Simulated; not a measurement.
**Single-point calculation of V2N3**

- system: V2N3 (R-3m, 5 atoms in the cell)
- method: DFT, PBE, plane waves, PAW, Ueff = 40 eV on V d, no spin polarisation

The structure was made by swapping elements on the sites of another compound; it need not be a known phase. Some settings of this run were made unusual or wrong on purpose. Figures and captions count atoms from 1; the log counts them from 0 in places.

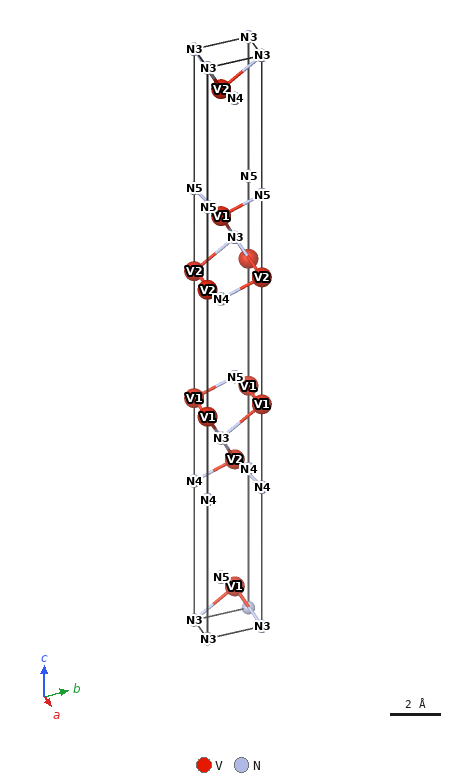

*The input geometry (ball-and-stick view of the cell 3 times as large as that of the calculation, set on its symmetry axes, seen slightly off an axis; atoms are numbered from 1 in the order of the input).*

Near neighbours in the crystal (not all of them lie inside the picture): V has 6 N at 1.87 to 2.15 Å; N has 6 V at 2.15 Å; N has 3 V at 1.87 Å.

**The input**
```yaml
crystal:
  lattice:
    - [1.4574623535, 0.8414662821, 8.0151957921]
    - [-1.4574623535, 0.8414662821, 8.0151957921]
    - [0.0, -1.6829325643, 8.0151957921]
  atoms:
    - { symbol: V, position: [0.3887872263, 0.3887872263, 0.3887872263] }
    - { symbol: V, position: [0.6112127737, 0.6112127737, 0.6112127737] }
    - { symbol: "N", position: [0.0, 0.0, 0.0] }
    - { symbol: "N", position: [0.2436568502, 0.2436568502, 0.2436568502] }
    - { symbol: "N", position: [0.7563431498, 0.7563431498, 0.7563431498] }
basis:
  ecutwfc: 420
kpoints:
  mp_grid: { grid: [12, 12, 12] }
hamiltonian:
  xc: pbe
  hubbard: { sites: [{ species: V, l: d, u_eff: 40.0 }] }
scf:
  occupations: { method: gaussian, width: 0.1 }
  max_iter: 60
output:
  forces: true
  eigenvalues: true
  stress: true
```

Launch command:
```bash
dft run input.yaml --threads 1 --pin off --max-ram 2560MiB --backend cpu --events-out ev --progress --plain --runs-dir out
```

**What the program printed**
```
basis.fft_grid_basis auto: the FFT boxes are laid along the combinations [[1, 0, -1], [0, 1, -1], [0, 0, 1]] of the cell's own vectors, 2.915, 2.915 and 8.190 Å long. The dense box has 20×20×60 points. Along the cell's own vectors, as sized, it would have 60×60×60, 9.00 times as many. Of the 12 symmetry operations that the crystal satisfies within crystal.symmetry.tolerance (time reversal apart; of a slab, those that keep its plane) the dense box along the cell's own vectors carries 12, and the one as laid loses 8 of those. basis.fft_grid_basis: typed keeps the cell's own vectors: state it where this run's energies or levels are differenced outside the engine with another run's, or held beside a run that keeps those vectors.
V: projections on atomic orbitals take those of the free atom [Ne] 3s2 3p6 3d3 4s2, of charge +0.00 (hamiltonian.pseudopotentials.projection_atoms); the dataset's partial waves leave at most 5.8e-7 of an orbital's norm unspanned inside its sphere
N: projections on atomic orbitals take those of the free atom [He] 2s2 2p3, of charge +0.00 (hamiltonian.pseudopotentials.projection_atoms); the dataset's partial waves leave at most 9.3e-9 of an orbital's norm unspanned inside its sphere
Engine: dft, x86_64-unknown-linux-gnu
Pseudopotentials: kind: paw
Pseudopotential: V, paw, valence charge 13, recommended cutoff 420 eV (normal), V.paw
Pseudopotential: N, paw, valence charge 5, recommended cutoff 420 eV (normal), N.paw
Functional definition: PBE
  parameter kappa = 0.804
  parameter beta = 0.06672455060314922
  exchange = pbe_x(kappa = kappa, mu = beta*pi^2/3)
  correlation = pbe_c(beta = beta)
Crystal: 5 atoms, lattice volume = 58.979 Å³
Basis set: ecut = 420 eV, 1149 PW (Γ), FFT grids on a1−a3, a2−a3, a3, exchange–correlation on 40×40×120 points (8 copies of the dense FFT grid, shifted against one another)
Bands: 26, of which v1, the nominal top of the filled ones, is band 21 counted from 1 (20 counted from 0)
Symmetry: 12 space group operations
Space group: R-3m (ITA 166), of the structure as read, at distance tolerance 3.9e-5 Å
k-points: 189 of 1728
Non-local potential: V, projectors of the file, l = 0: 3, l = 1: 2, l = 2: 3, l = 3: 1
Non-local potential: N, projectors of the file, l = 0: 2, l = 1: 2, l = 2: 1
PAW form: soft (Blöchl's): semilocal exchange-correlation on the pseudo side does not see the compensation charge
PAW one-centre angular grid: V, 590 points (default); XC on 64 Gauss nodes
PAW one-centre angular grid: N, 110 points (default); XC on 64 Gauss nodes
Initial density: superposition of atomic densities (chi_scale 0.1, normalization cell, long waves of neutral atoms under a Hubbard term (reshape's long-wave potential 0.52 eV rms, cloud 2.24 Å wide))
Initial wavefunctions: pseudopotential atomic-orbital guess
Functional: x = pbe(κ = 0.804, μ = 0.2195149727645171), c = pbe(β = 0.06672455060314922)
SCF iter   1: F=—  HF=-6913.523741 eV  |F-HF|=—  |Δ(HF+E_count)|=         —  Δρ=3.05e-1  dr2=6.42e1  ethr=3.10e-3  ⟨swp⟩=7.7  Hψ=23078  notcnv=0
preconditioner: auto → LDOS  [metal: Δε(μ)=0.008 eV  Ē_g=13.898 eV  σ=0.100 eV  W_gap=0.04  n_scr=18 (ndim 8)  ℏωp=24.2 eV  f_vac=0.152  D(μ)=3.61/eV (n_scr^D=44)  β→1.0]
SCF iter   2: F=—  HF=-6904.887542 eV  |F-HF|=—  |Δ(HF+E_count)|=    8.64e0  Δρ=1.87e-1  dr2=2.05e1  ethr=3.10e-3  ⟨swp⟩=10.7  Hψ=24172  notcnv=0  defer=244
SCF iter   3: F=—  HF=-6901.610072 eV  |F-HF|=—  |Δ(HF+E_count)|=    3.28e0  Δρ=9.89e-2  dr2=5.47e0  ethr=3.10e-3  ⟨swp⟩=10.0  Hψ=23367  notcnv=0  defer=108
SCF iter   4: F=—  HF=-6909.711459 eV  |F-HF|=—  |Δ(HF+E_count)|=    8.10e0  Δρ=1.88e-1  dr2=2.25e1  ethr=3.10e-3  ⟨swp⟩=6.2  Hψ=17142  notcnv=0  defer=212  recentre
SCF iter   5: F=—  HF=-6907.591422 eV  |F-HF|=—  |Δ(HF+E_count)|=    2.12e0  Δρ=7.07e-2  dr2=1.26e0  ethr=3.10e-3  ⟨swp⟩=4.5  Hψ=13795  notcnv=0  defer=245
SCF iter   6: F=—  HF=-6917.193635 eV  |F-HF|=—  |Δ(HF+E_count)|=    9.60e0  Δρ=1.29e-1  dr2=9.13e0  ethr=3.07e-3  ⟨swp⟩=5.8  Hψ=15697  notcnv=0  defer=242  recentre
SCF iter   7: F=—  HF=-6914.204579 eV  |F-HF|=—  |Δ(HF+E_count)|=    2.99e0  Δρ=6.33e-2  dr2=1.24e0  ethr=3.07e-3  ⟨swp⟩=3.3  Hψ=7599  notcnv=0  defer=240
SCF iter   8: F=—  HF=-6926.650534 eV  |F-HF|=—  |Δ(HF+E_count)|=    1.24e1  Δρ=1.21e-1  dr2=1.16e1  ethr=3.01e-3  ⟨swp⟩=5.9  Hψ=16556  notcnv=0  defer=236  recentre
SCF iter   9: F=—  HF=-6911.032324 eV  |F-HF|=—  |Δ(HF+E_count)|=    1.56e1  Δρ=1.76e-1  dr2=2.09e1  ethr=3.01e-3  ⟨swp⟩=7.3  Hψ=18822  notcnv=0  defer=249
SCF iter  10: F=—  HF=-6916.032716 eV  |F-HF|=—  |Δ(HF+E_count)|=    5.00e0  Δρ=1.66e-1  dr2=1.65e1  ethr=3.01e-3  ⟨swp⟩=5.6  Hψ=17274  notcnv=0  defer=233
SCF iter  11: F=—  HF=-6928.183781 eV  |F-HF|=—  |Δ(HF+E_count)|=    1.22e1  Δρ=9.11e-2  dr2=1.02e1  ethr=3.01e-3  ⟨swp⟩=6.0  Hψ=18651  notcnv=0  defer=239
SCF iter  12: F=—  HF=-6927.561246 eV  |F-HF|=—  |Δ(HF+E_count)|=   6.23e-1  Δρ=3.99e-2  dr2=1.22e0  ethr=3.01e-3  ⟨swp⟩=5.2  Hψ=9894  notcnv=0  defer=179
SCF iter  13: F=—  HF=-6927.478011 eV  |F-HF|=—  |Δ(HF+E_count)|=   8.32e-2  Δρ=6.27e-3  dr2=1.73e-2  ethr=2.99e-3  ⟨swp⟩=4.2  Hψ=13070  notcnv=0  defer=222
SCF iter  14: F=—  HF=-6927.466136 eV  |F-HF|=—  |Δ(HF+E_count)|=   1.19e-2  Δρ=9.27e-3  dr2=6.38e-2  ethr=4.22e-5  ⟨swp⟩=4.4  Hψ=13023  notcnv=0  defer=223
SCF iter  15: F=—  HF=-6927.582692 eV  |F-HF|=—  |Δ(HF+E_count)|=   1.17e-1  Δρ=1.01e-2  dr2=7.85e-2  ethr=4.22e-5  ⟨swp⟩=4.7  Hψ=14673  notcnv=0  defer=231
SCF iter  16: F=—  HF=-6927.591781 eV  |F-HF|=—  |Δ(HF+E_count)|=   9.09e-3  Δρ=4.33e-3  dr2=1.30e-2  ethr=4.22e-5  ⟨swp⟩=3.3  Hψ=12449  notcnv=0  defer=226
SCF iter  17: F=—  HF=-6927.611353 eV  |F-HF|=—  |Δ(HF+E_count)|=   1.96e-2  Δρ=6.58e-3  dr2=4.35e-2  ethr=3.16e-5  ⟨swp⟩=3.7  Hψ=11848  notcnv=0  defer=226  recentre
SCF iter  18: F=—  HF=-6927.654546 eV  |F-HF|=—  |Δ(HF+E_count)|=   4.32e-2  Δρ=2.85e-3  dr2=2.96e-3  ethr=3.16e-5  ⟨swp⟩=3.7  Hψ=11892  notcnv=0  defer=225
SCF iter  19: F=—  HF=-6927.823865 eV  |F-HF|=—  |Δ(HF+E_count)|=   1.69e-1  Δρ=3.82e-3  dr2=6.71e-3  ethr=7.22e-6  ⟨swp⟩=5.8  Hψ=18630  notcnv=0  defer=226
SCF iter  20: F=—  HF=-6927.882877 eV  |F-HF|=—  |Δ(HF+E_count)|=   5.90e-2  Δρ=6.13e-3  dr2=1.75e-2  ethr=7.22e-6  ⟨swp⟩=5.3  Hψ=17717  notcnv=0  defer=222  recentre
SCF iter  21: F=—  HF=-6927.888265 eV  |F-HF|=—  |Δ(HF+E_count)|=   5.39e-3  Δρ=4.83e-3  dr2=9.71e-3  ethr=7.22e-6  ⟨swp⟩=2.4  Hψ=9590  notcnv=0  defer=222
SCF iter  22: F=—  HF=-6927.911863 eV  |F-HF|=—  |Δ(HF+E_count)|=   2.36e-2  Δρ=5.25e-3  dr2=1.18e-2  ethr=7.22e-6  ⟨swp⟩=5.2  Hψ=16892  notcnv=0  defer=222
SCF iter  23: F=—  HF=-6927.917141 eV  |F-HF|=—  |Δ(HF+E_count)|=   5.28e-3  Δρ=2.42e-3  dr2=1.28e-3  ethr=7.22e-6  ⟨swp⟩=3.4  Hψ=11310  notcnv=0  defer=221
SCF iter  24: F=—  HF=-6927.914106 eV  |F-HF|=—  |Δ(HF+E_count)|=   3.03e-3  Δρ=3.07e-3  dr2=6.02e-3  ethr=3.12e-6  ⟨swp⟩=3.8  Hψ=12638  notcnv=0  defer=220  recentre
SCF iter  25: F=—  HF=-6927.918861 eV  |F-HF|=—  |Δ(HF+E_count)|=   4.76e-3  Δρ=1.13e-3  dr2=3.74e-4  ethr=3.12e-6  ⟨swp⟩=3.7  Hψ=12665  notcnv=0  defer=220
SCF iter  26: F=—  HF=-6927.918583 eV  |F-HF|=—  |Δ(HF+E_count)|=   2.78e-4  Δρ=7.02e-4  dr2=3.15e-4  ethr=9.13e-7  ⟨swp⟩=4.4  Hψ=11414  notcnv=0  defer=220
SCF iter  27: F=—  HF=-6927.918891 eV  |F-HF|=—  |Δ(HF+E_count)|=   3.08e-4  Δρ=2.29e-4  dr2=3.81e-5  ethr=7.68e-7  ⟨swp⟩=2.7  Hψ=9784  notcnv=0  defer=220
SCF iter  28: F=—  HF=-6927.918904 eV  |F-HF|=—  |Δ(HF+E_count)|=   1.23e-5  Δρ=8.87e-5  dr2=5.08e-6  ethr=9.30e-8  ⟨swp⟩=2.2  Hψ=7959  notcnv=0  defer=220
SCF iter  29: F=—  HF=-6927.918907 eV  |F-HF|=—  |Δ(HF+E_count)|=   3.19e-6  Δρ=4.85e-5  dr2=7.83e-7  ethr=1.24e-8  ⟨swp⟩=3.9  Hψ=11782  notcnv=0  defer=220
SCF iter  30: F=-6927.918907 eV  HF=-6927.918907 eV  |F-HF|=7.63e-10  |Δ(HF+E_count)|=   1.17e-7  Δρ=1.92e-5  dr2=9.50e-8  ethr=2.44e-10  ⟨swp⟩=18.2  Hψ=52378  notcnv=0
SCF 1 converged in 30 iterations: F = -6927.918907 eV  dr2 = 9.50e-8
  greatest PAW one-centre occupation: 1.006 electrons in one spin orbital (limit 2), on the V atom at site 1 (counted from 0), in its partial waves of l = 1
```

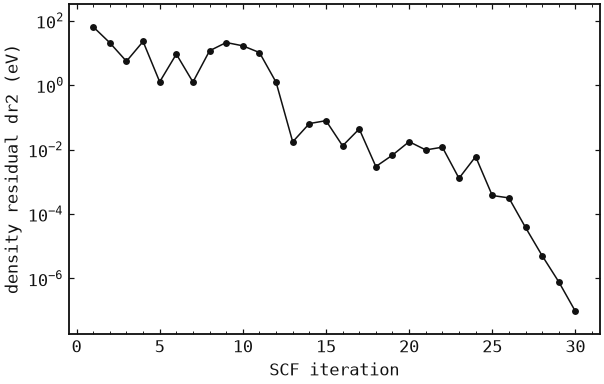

*Convergence of the self-consistent field: density residual dr2 against the SCF iteration.*

The residual falls unevenly and jumps up by a factor of two or more 8 times on the way down.

```
SCF converged after 30 iterations
Free energy (F): -6927.918907 eV
Harris-Foulkes:  -6927.918907 eV  (|F-HF|=7.63e-10)
Internal energy: -6927.901252 eV  (E = F + TS)
E sigma→0 (E₀):  -6927.910079 eV
Entropy (-TS):   -0.017655 eV (-3.531 meV/atom)
Fermi energy:    8.883190 eV
--- Per-component energies (eV) ---
  E_band       = -471.660807
  E_kinetic    = 1087.544494
  E_local      = -5299.798368  (includes V_loc(G=0)·N_el)
  E_nonlocal   = 85.526017
  E_hartree    = 2393.972701
  E_xc         = -438.045782
  E_vxc        = -555.368007  (∫ρ·V_xc dr)
  E_hubbard    = 21.047350  (on-site DFT+U / exact-exchange correction)
  E_vhub       = -99.685836  (the Hubbard potential's part of the band-sum identity)
  E_paw        = -2625.609377  (= ΣΔE_a)
  E_vpaw       = -477.839143  (= ΣTr[D̂ρ^β])
  E_aug_tail   = 0.000669  (compensation charges beyond the density's cutoff)
  E_ewald      = -2152.538956
  E_smearing   = -0.017655  (= −TS)
  E_closure    = -0.000000  (closes the sum)
  Σ components = -6927.918907   (vs F -6927.918907, Δ=0.00e0)
--- Forces (eV/Å), atoms counted from 1 ---
  atom   1  V      0.00000000     0.00000000    -1.54508468
  atom   2  V      0.00000000    -0.00000000     1.54508468
  atom   3  N     -0.00000000     0.00000000     0.00000000
  atom   4  N      0.00000000     0.00000000    -7.52727558
  atom   5  N      0.00000000    -0.00000000     7.52727558
  max |Σ_I F_I| component: 2.66e-15 eV/Å
--- Stress (GPa, compression-positive) ---
      123.660645       0.000000       0.000000
        0.000000     123.660645       0.000000
        0.000000       0.000000      76.632397
  P = ⅓ Tr σ = 107.9846 GPa (1079.846 kbar)
--- Band table (eV; the first three rows and the last of 189) ---
  k-point 0: bands = ["-50.8961", "-50.8418", "-25.4301", "-25.2628", "-24.7272", "-24.7272", "-24.7182", "-24.7182", "-6.8699", "-5.2280", "-4.0445", "-3.3134", "-3.3134", "-2.9279", "-2.9279", "5.3081", "7.0730", "8.6157", "8.7782", "8.7782", "11.0798", "11.0798", "12.1429", "12.1429", "16.4098", "18.8621"]
  k-point 1: bands = ["-50.8931", "-50.8442", "-25.4253", "-25.2606", "-24.7626", "-24.7560", "-24.7367", "-24.7255", "-6.7792", "-5.6819", "-5.5055", "-3.2684", "-2.8606", "-2.5306", "-1.6791", "5.4866", "7.1190", "8.4608", "8.7023", "8.7354", "10.8014", "11.0144", "11.8338", "12.0967", "16.5904", "19.2490"]
  k-point 2: bands = ["-50.8846", "-50.8483", "-25.4075", "-25.2552", "-24.8655", "-24.8536", "-24.7617", "-24.7459", "-7.3789", "-6.5128", "-6.0990", "-3.1387", "-2.6743", "-1.7090", "0.1786", "5.9259", "7.0464", "7.9182", "8.4853", "8.9254", "10.1986", "10.8269", "11.0676", "11.9828", "17.0254", "20.1225"]
  k-point 188: bands = ["-50.8958", "-50.8455", "-25.4290", "-25.2626", "-24.7273", "-24.7273", "-24.7182", "-24.7182", "-6.8617", "-5.2790", "-3.9897", "-3.3135", "-3.3135", "-2.9278", "-2.9278", "5.2230", "7.5243", "8.2001", "8.7765", "8.7765", "11.0882", "11.0882", "12.1354", "12.1354", "16.7206", "18.6422"]
Occupation matrices written to [file]
```

**What the run reported**

| quantity | value |
| --- | --- |
| outcome | converged |
| space group (tolerance 0.01 Å) | R-3m (166) |
| electrons treated | 41 |
| free energy | −6927.9189 eV |
| Fermi energy | 8.883 eV |
| gap on the k-point mesh | none (metallic) |
| pressure | 107.98 GPa |
| largest force (length of the vector) | 7.527 eV/Å |
| hardware | 1 thread of Intel Xeon (Granite Rapids), 192 GiB of memory available, shared host |
| wall time | 35 s |
| peak memory | 0.75 GiB |

**Diagnosis**

A setting was made wrong on purpose: an enormous or negative U (`hamiltonian.hubbard`). Such a U drives the occupations to unphysical values. The program still converged, but the numbers can't be taken as results for the intended system.
